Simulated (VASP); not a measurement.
# Ag: surface energy and work function by face, part 2 of 4

How do surface energy, work function and relaxation of Ag depend on the face?

VASP 6.6.1; PBE; plane waves and PAW (Ag).

So far. Step 3 (The bulk reference, job self-consistent run, k-mesh …): The run ends at a pressure of -0.18 GPa.

### Step 4. Relaxing the slab, 7 atoms, face Ag(111)

System of this step: Ag(111). The cell holds 7 atoms: 7 Ag. Its edges and angles: a = 2.929 Å, b = 2.929 Å, c = 29.347 Å, α = 90.0°, β = 90.0°, γ = 60.0°. It derives from Ag. 7 layers of fcc Ag, cut at this functional's lattice. Vacuum lies along c.

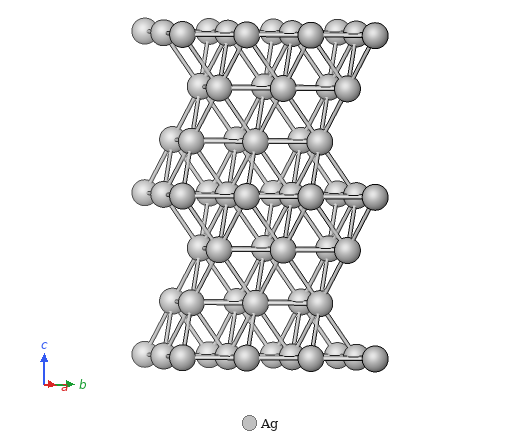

The cell of this step (silver light grey). 2×3×1 cells are drawn. Some periodic images of atoms are drawn too.

All atoms relax at the fixed cell.

INCAR

```
SYSTEM = Ag
PREC = Normal
ENCUT = 320
EDIFF = 1E-05
NELM = 120
ISMEAR = 1
SIGMA = 0.15
LREAL = .FALSE.
ALGO = Fast
GGA = PE
NBANDS = 47
LASPH = .TRUE.
LORBIT = 11
LWAVE = .FALSE.
LCHARG = .FALSE.
KPAR = 4
IBRION = 2
NSW = 40
ISIF = 2
EDIFFG = -0.03
POTIM = 0.4
MAXMIX = 40
```

POSCAR

```
Ag
1.0
    2.9285399279      0.0000000000      0.0000000000
    1.4642699640      2.5361899736      0.0000000000
    0.0000000000      0.0000000000     29.3468570295
Ag
7
Direct
    0.0000000000      0.0000000000      0.2555639900
    0.3333333300      0.3333333300      0.3370426600
    0.6666666700      0.6666666700      0.4185213300
    0.0000000000      0.0000000000      0.5000000000
    0.3333333300      0.3333333300      0.5814786700
    0.6666666700      0.6666666700      0.6629573400
    0.0000000000      0.0000000000      0.7444360100
```

KPOINTS

```
Automatic mesh
0
Gamma
12 12 1
0 0 0
```

The projector-augmented-wave data sets are Ag (PBE family, release 64).

Command:

```sh
> mpirun -np 4 vasp_std
```

What it wrote:

```text
[banner, memory and clock lines left out]
running    4 mpi-ranks, on    1 nodes
 distrk:  each k-point on    1 cores,    4 groups
 distr:  one band on    1 cores,    1 groups

 POSCAR found type information on POSCAR Ag
 POSCAR found :  1 types and       7 ions
 LDA part: xc-table for (Slater+PW92), standard interpolation
 POSCAR, INCAR and KPOINTS ok, starting setup
 FFT: planning ... GRIDC
 FFT: planning ... GRID_SOFT
 FFT: planning ... GRID
 WAVECAR not read
 entering main loop
       N       E                     dE             d eps       ncg     rms          rms(c)
DAV:   1     0.383685964795E+03    0.38369E+03   -0.29463E+04  1832   0.102E+03
DAV:   2    -0.951429099158E+01   -0.39320E+03   -0.37332E+03  1958   0.267E+02
DAV:   3    -0.197870141300E+02   -0.10273E+02   -0.10158E+02  1977   0.453E+01
DAV:   4    -0.199053316435E+02   -0.11832E+00   -0.11826E+00  2074   0.482E+00
DAV:   5    -0.199076451189E+02   -0.23135E-02   -0.23133E-02  2027   0.663E-01    0.117E+01
RMM:   6    -0.184322583868E+02    0.14754E+01   -0.52425E+00  1787   0.123E+01    0.771E+00
RMM:   7    -0.184618493809E+02   -0.29591E-01   -0.33957E-01  1795   0.229E+00    0.477E+00
RMM:   8    -0.190938259896E+02   -0.63198E+00   -0.59338E-01  1797   0.277E+00    0.305E+00
RMM:   9    -0.183755804448E+02    0.71825E+00   -0.27709E-01  1800   0.195E+00    0.276E-01
RMM:  10    -0.183745020345E+02    0.10784E-02   -0.12195E-02  1803   0.433E-01    0.946E-02
RMM:  11    -0.183744892511E+02    0.12783E-04   -0.14020E-03  1802   0.151E-01    0.478E-02
RMM:  12    -0.183745049292E+02   -0.15678E-04   -0.37130E-04  1794   0.798E-02    0.234E-02
RMM:  13    -0.183745248688E+02   -0.19940E-04   -0.58469E-05  1416   0.348E-02    0.111E-02
RMM:  14    -0.183745567879E+02   -0.31919E-04   -0.23805E-05  1128   0.183E-02    0.485E-03
RMM:  15    -0.183745941174E+02   -0.37329E-04   -0.81385E-06  1066   0.107E-02    0.288E-03
RMM:  16    -0.183746183902E+02   -0.24273E-04   -0.55233E-06   990   0.743E-03    0.190E-03
RMM:  17    -0.183746367581E+02   -0.18368E-04   -0.34012E-06   986   0.655E-03    0.931E-04
RMM:  18    -0.183746405806E+02   -0.38225E-05   -0.40783E-07   476   0.336E-03
   1 F= -.18374641E+02 E0= -.18374877E+02  d E =-.183746E+02
 curvature:   0.00 expect dE= 0.000E+00 dE for cont linesearch  0.000E+00
 trial: gam= 0.00000 g(F)=  0.324E-03 g(S)=  0.000E+00 ort = 0.000E+00 (trialstep = 0.100E+01)
 search vector abs. value=  0.324E-03
 bond charge predicted
       N       E                     dE             d eps       ncg     rms          rms(c)
DAV:   1    -0.183748854521E+02   -0.24869E-03   -0.87124E-02  1982   0.121E+00    0.178E-02
RMM:   2    -0.183749264427E+02   -0.40991E-04   -0.39199E-04  1785   0.132E-01    0.129E-02
RMM:   3    -0.183749294078E+02   -0.29651E-05   -0.37776E-05  1294   0.385E-02
   2 F= -.18374929E+02 E0= -.18375169E+02  d E =-.288827E-03
 trial-energy change:   -0.000289  1 .order   -0.000236   -0.000324   -0.000148
 step:   1.2585(harm=  1.8460)  dis= 0.00258  next Energy=   -18.374949 (dE=-0.309E-03)
 reached required accuracy - stopping structural energy minimisation
```

Elapsed: 12 s, on 4 MPI ranks of Intel Xeon 6975P-C (Granite Rapids), shared host; peak memory 0.79 GiB; 47 s of CPU time.

From OUTCAR (step 4):

```text
  LATTYP: Found a hexagonal cell.
 ALAT       =     2.9285399280
 C/A-ratio  =    10.0209857989

 Subroutine GETGRP returns: Found 12 space group operations
 (whereof 12 operations were pure point group operations)

The static configuration has the point symmetry D_3d.

 Found     19 irreducible k-points:

   k-points           NKPTS =     19   k-points in BZ     NKDIM =     19   number of bands    NBANDS=     47

   dimension x,y,z NGX =    14 NGY =   14 NGZ =  128
   dimension x,y,z NGXF=    28 NGYF=   28 NGZF=  256

   ENCUT  =  320.0 eV  23.52 Ry    4.85 a.u.   4.27  4.27 42.80*2*pi/ulx,y,z

   NELECT =      77.0000    total number of electrons

 E-fermi :   2.5563

 k-point     1 :       0.0000    0.0000    0.0000
  band No.  band energies     occupation
    ...
     38      -0.4745      2.00000
     39      -0.3564      2.00000
     40      -0.3564      2.00000
     41       0.7181      2.00000
     42       2.2452      2.01250
     43       2.7613     -0.06584
     44       6.4383      0.00000
     45       6.9117      0.00000
     46       7.1423      0.00000
     47       8.3475      0.00000

 k-point     2 :       0.0833    0.0000    0.0000
  band No.  band energies     occupation
    ...
     38      -0.4689      2.00000
     39      -0.3485      2.00000
     40       0.0051      2.00000
     41       1.1304      2.00000
     42       2.5553      1.01190
     43       3.1670     -0.00000
     44       6.5552      0.00000
     45       7.0649      0.00000
     46       7.2763      0.00000
     47       8.5077      0.00000

  Total       -0.9492865     -0.9492865     -0.6986205     -0.0000000      0.0000000     -0.0000000
  in kB       -6.9777172     -6.9777172     -5.1352003     -0.0000000      0.0000000     -0.0000000
  external PRESSURE =      -6.3635449 kB  Pullay stress =       0.0000000 kB

  energy-cutoff  :      320.00
  volume of cell :      217.97
      direct lattice vectors                 reciprocal lattice vectors
     2.928539928  0.000000000  0.000000000     0.341467088 -0.197146115  0.000000000
     1.464269964  2.536189974  0.000000000     0.000000000  0.394292230  0.000000000
     0.000000000  0.000000000 29.346857030     0.000000000  0.000000000  0.034075199

 POSITION                                       TOTAL-FORCE (eV/Angst)
 -----------------------------------------------------------------------------------
      1.46427      2.53619      7.49965         0.000000     -0.000000     -0.000838
      1.46427      0.84540      9.89319        -0.000000     -0.000000      0.025754
      2.92854      1.69079     12.28090         0.000000     -0.000000     -0.015214
      1.46427      2.53619     14.67343         0.000000      0.000000      0.000000
      1.46427      0.84540     17.06595         0.000000      0.000000      0.015214
      2.92854      1.69079     19.45366        -0.000000      0.000000     -0.025754
      4.39281      2.53619     21.84721        -0.000000     -0.000000      0.000838
 -----------------------------------------------------------------------------------
    total drift:                                0.000000      0.000000      0.000000

  FREE ENERGIE OF THE ION-ELECTRON SYSTEM (eV)
  ---------------------------------------------------
  free  energy   TOTEN  =       -18.3749294078 eV

  energy  without entropy=      -18.3756476452  energy(sigma->0) =      -18.37516882

 total charge
# of ion       s       p       d       tot
------------------------------------------
    1        0.420   0.202   9.170   9.792
    2        0.408   0.266   9.159   9.833
    3        0.409   0.275   9.151   9.835
    4        0.407   0.274   9.150   9.831
    5        0.409   0.275   9.151   9.835
    6        0.408   0.266   9.159   9.833
    7        0.420   0.202   9.170   9.792
--------------------------------------------------
tot          2.881   1.760  64.109  68.750

[... 1 part as in an earlier step ...]

[... 7 further parts left out ...]
```

CONTCAR:

```
Ag
   1.00000000000000
     2.9285399279000002    0.0000000000000000    0.0000000000000000
     1.4642699640000001    2.5361899736000000    0.0000000000000000
     0.0000000000000000    0.0000000000000000   29.3468570295000006
  Ag
     7
Direct
     0.0000000000000000    1.0000000000000000    0.2555519744680718
     0.3333333300000021    0.3333333300000021    0.3371125766820208
     0.6666666699999979    0.6666666699999979    0.4184742019541655
     0.0000000000000000    1.0000000000000000    0.5000000000000000
     0.3333333300000021    0.3333333300000021    0.5815257980458345
     0.6666666699999979    0.6666666699999979    0.6628874233179792
     1.0000000000000000    1.0000000000000000    0.7444480255319282
```

The run keeps the 12 symmetry operations of its start, so it cannot find a distortion of lower symmetry.

Hardly anything moved in the relaxation; the energy changed by under 0.2 meV an atom.

Numbers from this step:

| Quantity | Value |
| --- | --- |
| electronic cycles | 21 |
| electrons | 77 |
| free energy (TOTEN) | -18.37 eV |
| energy at zero smearing | -18.38 eV |
| Fermi energy | 2.556 eV |

The run ended after 2 ionic steps, 0.000 eV below its first step, once the forces on the free atoms met EDIFFG = -0.03.

### Step 5. Potential and states of the slab, 7 atoms, face Ag(111)

A static run writes the electrostatic potential without exchange and correlation (LVHAR), which is flat in the vacuum and gives the level to count from. The dipole correction cancels the field that unlike faces would set up across the vacuum.

INCAR

```
SYSTEM = Ag
PREC = Normal
ENCUT = 320
EDIFF = 1E-06
NELM = 120
ISMEAR = 1
SIGMA = 0.15
LREAL = .FALSE.
ALGO = Fast
GGA = PE
NBANDS = 47
LASPH = .TRUE.
LORBIT = 11
LWAVE = .FALSE.
LCHARG = .TRUE.
KPAR = 4
IDIPOL = 3
LDIPOL = .TRUE.
DIPOL = 0.5 0.5 0.5
LVHAR = .TRUE.
LVACPOTAV = .TRUE.
NEDOS = 1500
```

POSCAR

```
Ag
1.0
    2.9285399279      0.0000000000      0.0000000000
    1.4642699640      2.5361899736      0.0000000000
    0.0000000000      0.0000000000     29.3468570295
Ag
7
Direct
    0.0000000000      0.0000000000      0.2555519745
    0.3333333300      0.3333333300      0.3371125767
    0.6666666700      0.6666666700      0.4184742020
    0.0000000000      0.0000000000      0.5000000000
    0.3333333300      0.3333333300      0.5815257980
    0.6666666700      0.6666666700      0.6628874233
    0.0000000000      0.0000000000      0.7444480255
```

KPOINTS is that of step 4.

Command:

```sh
> mpirun -np 4 vasp_std
```

What it wrote:

```text
[... set-up lines as in an earlier step ...]
 entering main loop
       N       E                     dE             d eps       ncg     rms          rms(c)
DAV:   1     0.383685972449E+03    0.38369E+03   -0.29462E+04  1832   0.102E+03
DAV:   2    -0.951036323856E+01   -0.39320E+03   -0.37330E+03  1958   0.267E+02
DAV:   3    -0.197869525701E+02   -0.10277E+02   -0.10162E+02  1977   0.453E+01
DAV:   4    -0.199053459947E+02   -0.11839E+00   -0.11834E+00  2082   0.482E+00
DAV:   5    -0.199076083286E+02   -0.22623E-02   -0.22621E-02  2027   0.653E-01    0.117E+01
RMM:   6    -0.184322761748E+02    0.14753E+01   -0.52427E+00  1825   0.123E+01    0.771E+00
RMM:   7    -0.184605002087E+02   -0.28224E-01   -0.33844E-01  1914   0.229E+00    0.477E+00
RMM:   8    -0.190922996780E+02   -0.63180E+00   -0.59033E-01  2060   0.276E+00    0.305E+00
RMM:   9    -0.183757818497E+02    0.71652E+00   -0.27879E-01  2059   0.195E+00    0.276E-01
RMM:  10    -0.183747644147E+02    0.10174E-02   -0.12587E-02  1990   0.436E-01    0.943E-02
RMM:  11    -0.183747611631E+02    0.32516E-05   -0.14861E-03  1994   0.152E-01    0.484E-02
RMM:  12    -0.183747773731E+02   -0.16210E-04   -0.39060E-04  1996   0.804E-02    0.237E-02
RMM:  13    -0.183747979903E+02   -0.20617E-04   -0.64663E-05  1996   0.353E-02    0.112E-02
RMM:  14    -0.183748298747E+02   -0.31884E-04   -0.26260E-05  1970   0.192E-02    0.497E-03
RMM:  15    -0.183748726497E+02   -0.42775E-04   -0.10572E-05  1714   0.123E-02    0.300E-03
RMM:  16    -0.183748933434E+02   -0.20694E-04   -0.44884E-06  1431   0.696E-03    0.157E-03
RMM:  17    -0.183749091553E+02   -0.15812E-04   -0.32306E-06  1343   0.577E-03    0.751E-04
RMM:  18    -0.183749166520E+02   -0.74967E-05   -0.43788E-07  1178   0.332E-03    0.612E-04
RMM:  19    -0.183749243541E+02   -0.77021E-05   -0.23608E-07  1172   0.228E-03    0.338E-04
RMM:  20    -0.183749282841E+02   -0.39301E-05   -0.86312E-08   912   0.144E-03    0.294E-04
RMM:  21    -0.183749296906E+02   -0.14065E-05   -0.68412E-08   702   0.120E-03    0.102E-04
RMM:  22    -0.183749297414E+02   -0.50753E-07   -0.66775E-09   425   0.846E-04
 -----------------------------------------------------------------------------
|                                                                             |
|           W    W    AA    RRRRR   N    N  II  N    N   GGGG   !!!           |
|           W    W   A  A   R    R  NN   N  II  NN   N  G    G  !!!           |
|           W    W  A    A  R    R  N N  N  II  N N  N  G       !!!           |
|           W WW W  AAAAAA  RRRRR   N  N N  II  N  N N  G  GGG   !            |
|           WW  WW  A    A  R   R   N   NN  II  N   NN  G    G                |
|           W    W  A    A  R    R  N    N  II  N    N   GGGG   !!!           |
|                                                                             |
|     Did not find any points to average over, which means that no vacuum     |
|     field-free region was found. Please increase the size of  your cell     |
|     in the dimension of the dipole correction to obtain accurate            |
|     workfunction values.                                                    |
|                                                                             |
 -----------------------------------------------------------------------------

   1 F= -.18374930E+02 E0= -.18375169E+02  d E =0.719092E-03
```

The job ended after 13 s (4 MPI ranks; peak memory 0.77 GiB).

Parts of OUTCAR (step 5):

```text
   NELECT =      77.0000    total number of electrons

 dipolmoment           0.000000      0.000000      0.000000 electrons x Angstroem

 E-fermi :   2.5563

 k-point     1 :       0.0000    0.0000    0.0000
  band No.  band energies     occupation
    ...
     38      -0.4744      2.00000
     39      -0.3564      2.00000
     40      -0.3564      2.00000
     41       0.7180      2.00000
     42       2.2453      2.01252
     43       2.7614     -0.06583
     44       6.4387      0.00000
     45       6.9129      0.00000
     46       7.1416      0.00000
     47       8.3462      0.00000

  Total       -0.9571465     -0.9571465     -0.7062450     -0.0000000      0.0000000     -0.0000000
  in kB       -7.0354921     -7.0354921     -5.1912437     -0.0000000      0.0000000     -0.0000000
  external PRESSURE =      -6.4207426 kB  Pullay stress =       0.0000000 kB

 POSITION                                       TOTAL-FORCE (eV/Angst)
 -----------------------------------------------------------------------------------
      0.00000      0.00000      7.49965        -0.000000     -0.000000     -0.003263
      1.46427      0.84540      9.89319         0.000000      0.000000      0.038128
      2.92854      1.69079     12.28090         0.000000     -0.000000     -0.023560
      0.00000      0.00000     14.67343        -0.000000      0.000000     -0.000000
      1.46427      0.84540     17.06595         0.000000     -0.000000      0.023560
      2.92854      1.69079     19.45366        -0.000000     -0.000000     -0.038128
      0.00000      0.00000     21.84721        -0.000000      0.000000      0.003263
 -----------------------------------------------------------------------------------
    total drift:                                0.000000      0.000000      0.000000

  FREE ENERGIE OF THE ION-ELECTRON SYSTEM (eV)
  ---------------------------------------------------
  free  energy   TOTEN  =       -18.3749297414 eV

  energy  without entropy=      -18.3756488333  energy(sigma->0) =      -18.37516944

 vacuum level on the upper side and lower side of the slab         7.031         7.031

[... 8 parts as in an earlier step ...]

[... 9 further parts left out ...]
```

Numbers from this step:

- electronic cycles: 22
- dipole moment: 0, 0, 0 e·Å
- vacuum levels: 7.044, 7.044 eV
- work functions of the upper and lower face: 4.488, 4.488 eV

The planar average of the electrostatic potential oscillates, so the rows of the table below give means over windows of 2.41 Å about each position, cut where the curve ends. Its maxima inside the range that stand out by 2 % of the span (Å: eV): 8.7: 1.19, 11.1: 1.25, 13.5: 1.24, 15.8: 1.24, 18.2: 1.25, 20.6: 1.19. Its minima: 7.5: -17.3, 9.9: -17.4, 12.3: -17.4, 14.7: -17.4, 17.1: -17.4, 19.5: -17.4, 21.9: -17.3.

Zero at the Fermi level. The planar average of the electrostatic potential by height; means over each step:

| height (Å) | planar average of the electrostatic potential (eV) |
| --- | --- |
| 1.21 | 4.49 |
| 3.62 | 4.48 |
| 6.03 | 0.552 |
| 8.44 | -7.85 |
| 10.85 | -7.90 |
| 13.26 | -7.84 |
| 15.67 | -7.85 |
| 18.08 | -7.89 |
| 20.48 | -7.88 |
| 22.90 | -3.18 |
| 25.30 | 4.47 |
| 27.72 | 4.49 |

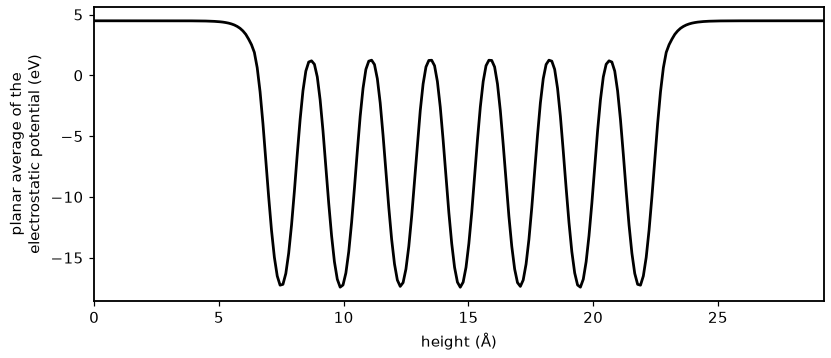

Planar average of the electrostatic potential, plotted against height.

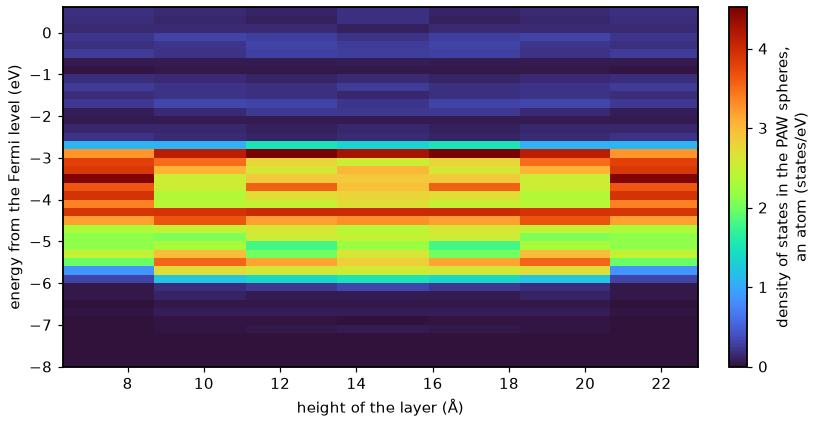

Density of states in the PAW spheres, an atom over height of the layer and energy from the Fermi level.

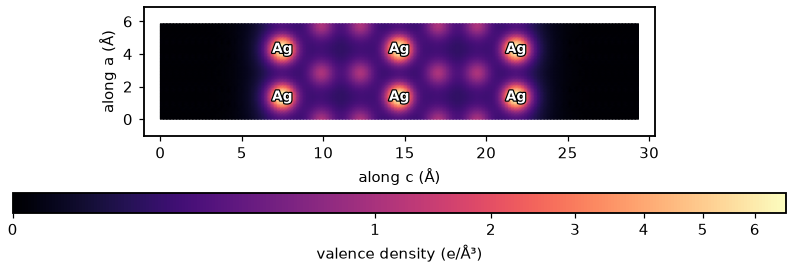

Valence density in the ca plane at fractional y = 0.000, with atoms of Ag within 0.2 Å of it. It is the smooth field of the valence electrons, not physical close to the nuclei. The map starts off the cell's origin, so that atoms lie inside it. The colour scale is stretched toward low values.

The map of layer states is cut here 0.5 eV above the Fermi level, so it leaves out the states above that.

The vacuum level lies 4.49 eV above the Fermi level at the upper face; both faces agree, as the slab has next to no dipole.

The program found no field-free point at its default tolerance, and its printed vacuum level lies off the flat part of the planar average, by -0.01 eV at the upper face; the levels here are read from the flat part.

On this mesh the fine structure of the density of states is sampling noise, and high empty states may be cut by the number of bands.

[end of part 2 of 4]

[Lines on the potential files, build, host, timing and source positions are cut from VASP's logs without a mark.]

[Logs are printed without paths, hosts, clocks, repeated set-up lines and the standing remarks that a program may print on its own settings, such as how far it seeks lower states.]

[Hosts, paths, dates, database ids (printed as entryN), source tags and the programs' standing remarks are cut or masked in the printed files.]

[Runs that stopped without an error message from VASP are left out.]

[In band tables of VASP the shares of atoms and orbitals are scaled to a sum of 1 inside the atoms' spheres.]
